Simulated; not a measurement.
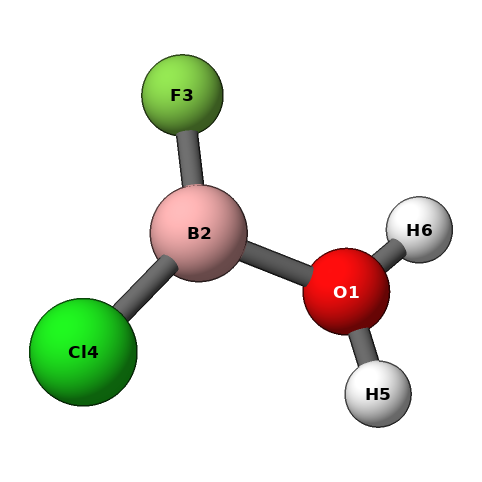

The questions are on Mulliken charges. The species has charge +1 and is a spin singlet. The geometry was computed by an optimisation with PBE0-D4/def2-TZVP. No frequency run is at hand to confirm it as a minimum. Properties computed with RKS PBE0-D4/def2-TZVP.

Give the Mulliken charges atom by atom.

| atom | value (e) |
| --- | --- |
| O1 | −0.32 |
| B2 | 0.43 |
| F3 | −0.11 |
| Cl4 | 0.12 |
| H5 | 0.44 |
| H6 | 0.44 |

Mulliken values depend strongly on the basis set and can even reverse the polarity of a bond.

Run time: the PBE0-D4/def2-TZVP relaxation behind this (6 atoms in its input) needed 18 s (wall time) on 2 threads of Arm Neoverse V1. The host was shared, so the time is rough. The program was a development build.
